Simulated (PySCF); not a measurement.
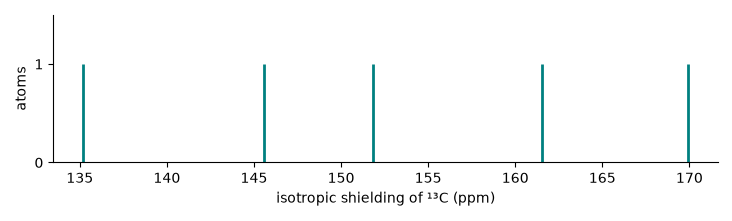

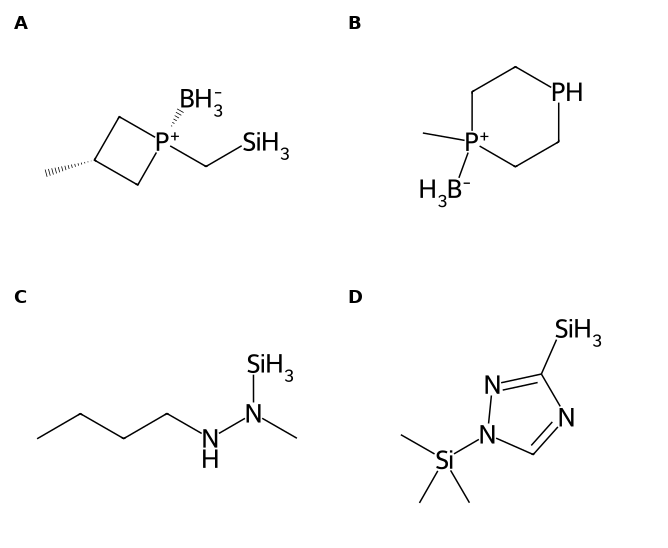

The sticks are computed shieldings of one of the molecules, for one fixed geometry (GFN2-xTB) with near-equal lines merged to their mean. Low shielding means a high chemical shift. Method: GIAO PBE0/pcSseg-1 NMR shielding, non-relativistic, gas phase (PySCF 2.14.0).

Which molecule gives this pattern?

C, `CCCCNN(C)[SiH3]`. Its 5 C atoms give lines at 135.2, 145.6, 151.8, 161.5, 169.9 ppm.

The geometry is semi-empirical. Around B, P, Si such bond lengths and angles can be off by a tenth of an ångström or more and by several degrees, and values that hang on the shape move with them.

Time and hardware: 4 timed runs behind this (PBE0/pcSseg-1 NMR shielding; inputs of 23 to 24 atoms) took 2.2 to 2.9 min of wall time each, on one thread (processor not recorded).
